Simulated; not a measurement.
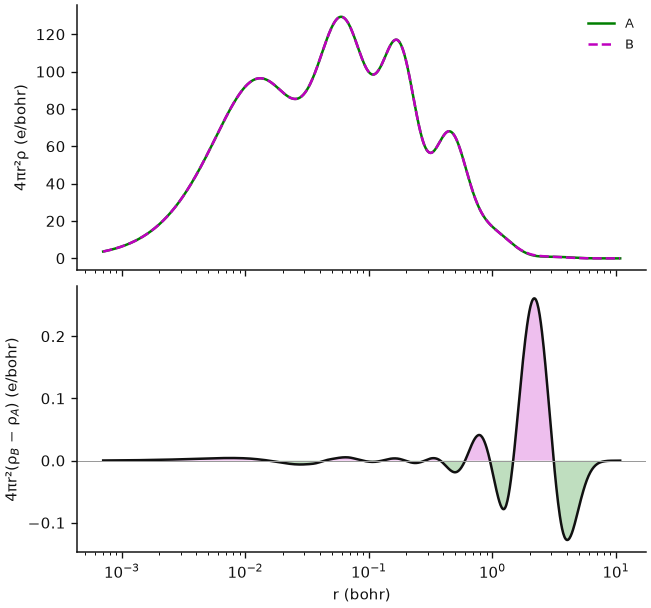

The Lu²⁺ ion was computed in two configurations: [Xe] 4f13 6p2 (high spin); [Xe] 4f13 6s1 6p1 (high spin). The calculation used the in-house radial solver at this level: scalar-relativistic Kohn-Sham, SCAN, spin-polarised, spherical densities, finite nucleus.

The plot shows both radial densities and the radial density of run B less that of run A; on the logarithmic r axis, areas aren't charges.

> Which run is A and which is B? Where does the charge move?

A is [Xe] 4f13 6p2 (high spin); B is [Xe] 4f13 6s1 6p1 (high spin). B holds 0.27 electrons more than A where the difference is positive (most at r = 2.2 bohr) and 0.27 electrons fewer where it is negative (most at r = 4.0 bohr), with no net change. The energy of B less that of A is −6.34 eV.

Run times: of two timed runs behind this, the shorter took 0.31 s of wall time and the longer 0.34 s, on one thread of Arm Neoverse V2. The hosts were shared with other jobs, which can slow a run.
